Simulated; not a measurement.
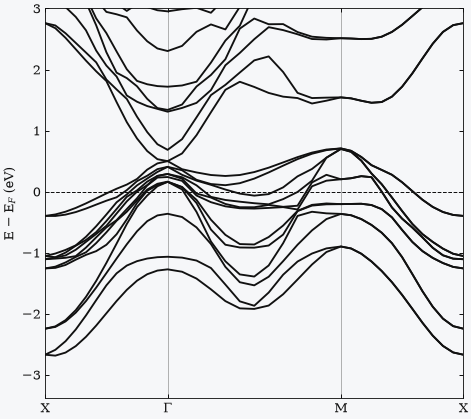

Band structure. Energies are counted from the Fermi level.

Structure: a (100) slab cut from AcC (Fm-3m), ended by AcC planes, 8 atoms in the cell.

Method: DFT PBE, scalar-relativistic, plane waves, PAW, no spin polarisation, 9×9×1 k mesh.

### Is there a gap at the Fermi level?

A metal: 9 bands cross the Fermi level along this path.

### On which lines of the path do bands cross the Fermi level?

Bands cross the Fermi level on every line of the path.

### Which levels at X lie nearest to the Fermi level?

At X the nearest levels lie 0.40 eV below and 2.76 eV above the Fermi level.

Spin-orbit coupling is left out, which matters for Ac.

Timing: the PBE single point behind this (8 atoms in its input) took 3.8 min of wall time on 2 threads of Arm Neoverse V2, with a peak memory of 2.3 GiB. The host was shared with other jobs. The program was a development build.
